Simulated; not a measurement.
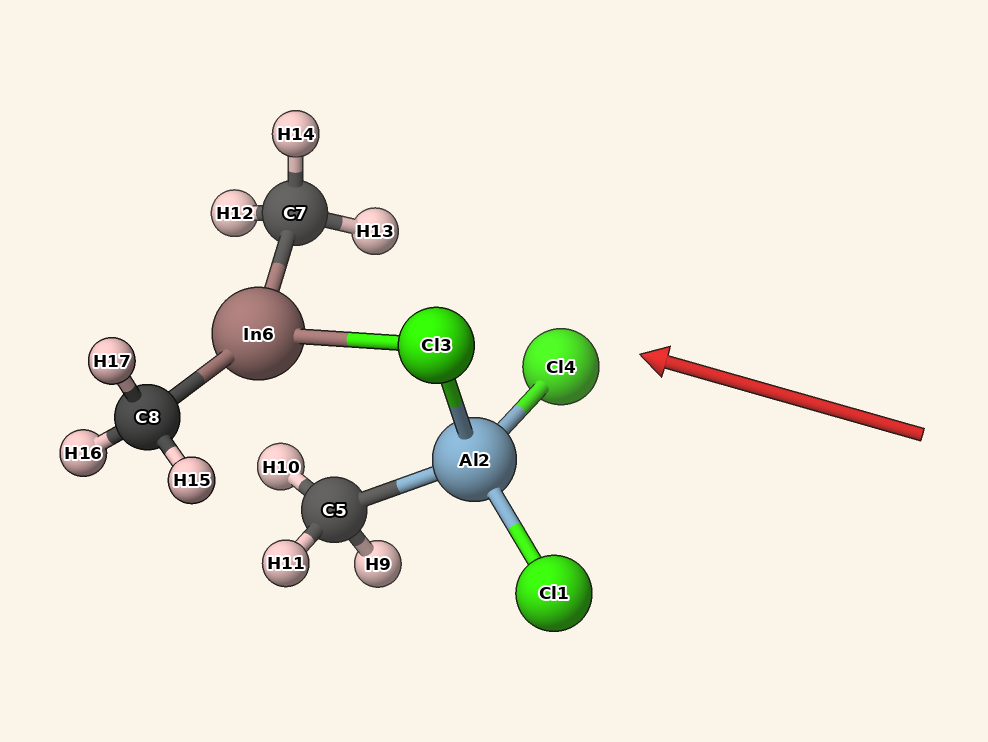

The arrow beside the molecule shows the direction of the dipole moment, from the negative to the positive end (its length means nothing). Computed geometry: PBE-D4/def2-SVP optimisation. No frequency run is at hand to confirm it as a minimum. Level of theory: RKS PBE-D4/def2-SVP, core potentials on In.

**Estimate the dipole moment.**

6.87 D; it points from the side of Cl1 to the side of H16, H17 (the outermost atoms at the two ends).

Cost: the run behind this (17 atoms in its input) took 3.8 min of wall time on 5 threads of AMD EPYC 7R13. The host was shared, so the time is rough. The program was a development build.
